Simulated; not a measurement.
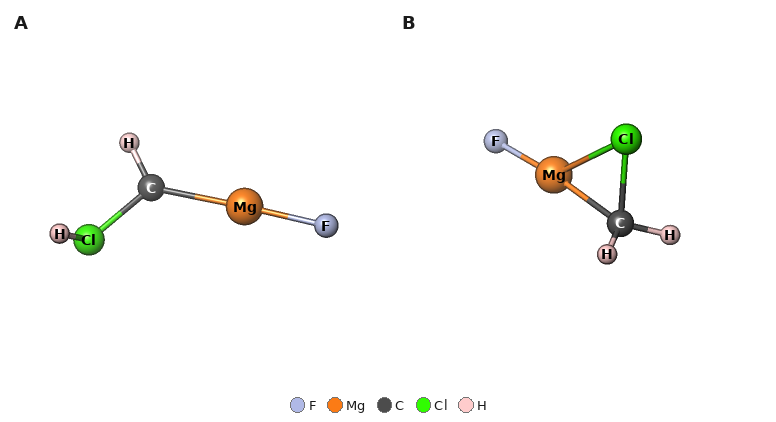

2 stationary structures of one formula. Geometries: PBE0-D4/def2-TZVP. Electronic energies: RHF-CCSD(T) (frozen core)/def2-TZVPP, without zero-point energy. No frequency run is at hand to confirm each as a minimum.

Question: Which structure is the most stable?

Answer: B is lowest (Cs); A lies 3.985 eV above it (C1).

Give E(B) − E(A) in eV at these levels too: PBE0-D4/def2-TZVP; r2SCAN-D4/def2-TZVPP; ωB97M-V/def2-TZVPP; PBE0-D4/def2-TZVPP; B3LYP-D4/def2-TZVPP; RHF-CCSD(T) (frozen core)/def2-TZVPP; PBE-D4/def2-TZVPP.

```tsv
level	E(B) − E(A) (eV)
PBE0-D4/def2-TZVP	−3.838
r2SCAN-D4/def2-TZVPP	−3.816
ωB97M-V/def2-TZVPP	−3.960
PBE0-D4/def2-TZVPP	−3.826
B3LYP-D4/def2-TZVPP	−3.836
RHF-CCSD(T) (frozen core)/def2-TZVPP	−3.985
PBE-D4/def2-TZVPP	−3.606
```

Timing: 14 timed runs behind this (inputs of 6 atoms) took 1.6 to 57 s of wall time each (median 3.9 s), on 2 threads of Arm Neoverse V2. The hosts were shared with other jobs. The program was a development build.
